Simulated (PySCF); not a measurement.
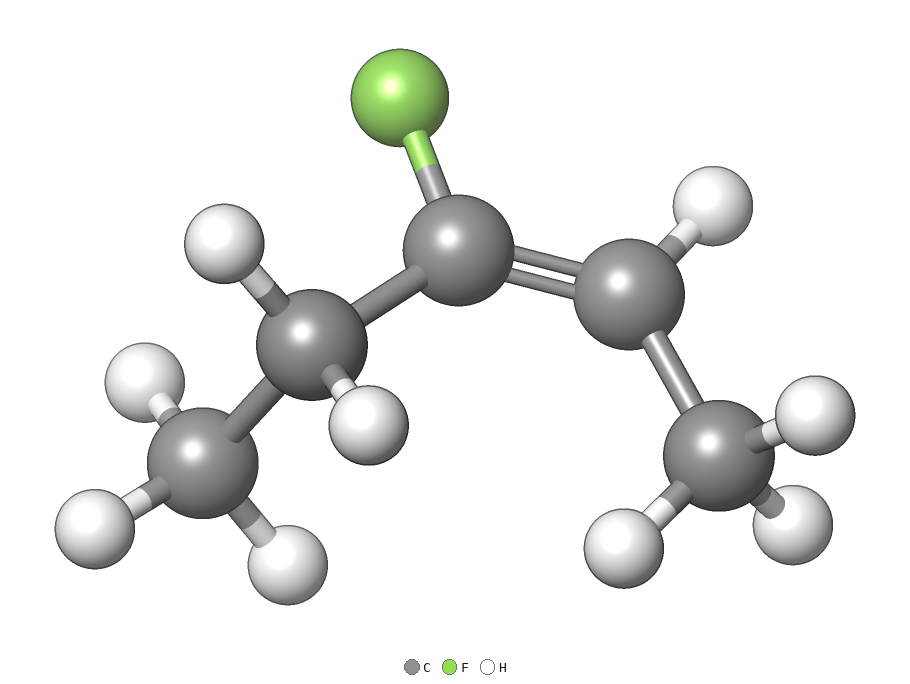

Ball-and-stick drawing of a structure.

Geometry: an end point of a reaction path computed with GFN2-xTB.

What does the picture show?

It has 15 atoms: 5 carbon, 9 hydrogen and 1 fluorine (C5H9F). As SMILES it reads `C/C=C(/F)CC`. It has no ring. Among its groups: alkene, C–F bond. Coordination: 3 C tetrahedral; 2 C trigonal planar.

Timing: the PBE0/pcSseg-1 NMR shielding run behind this (15 atoms in its input) took 40 s of wall time on one thread (processor not recorded).
